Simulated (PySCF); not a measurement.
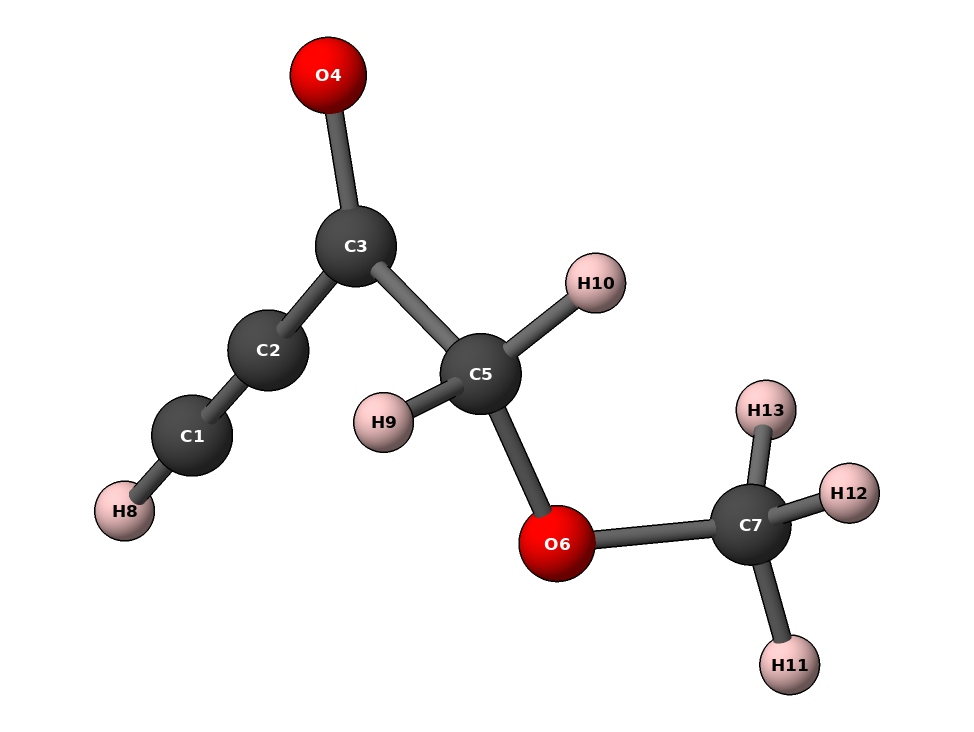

The questions are on isotropic NMR shieldings of the H atoms. Geometry: an image of a reaction path computed with GFN2-xTB, not a minimum. Method: GIAO PBE0/pcSseg-1 NMR shielding, non-relativistic, gas phase (PySCF 2.14.0).

List the isotropic NMR shieldings of the H atoms.

```
atom  σ (ppm)
  H8    28.68
  H9    27.34
 H10    28.28
 H11    27.77
 H12    28.35
 H13    28.34
```

Timing: the PBE0/pcSseg-1 NMR shielding run behind this (13 atoms in its input) took 17 s (wall time) on one thread of Intel Xeon Platinum 8259CL, with a peak memory of 0.74 GiB. The host was shared, so the time is rough.
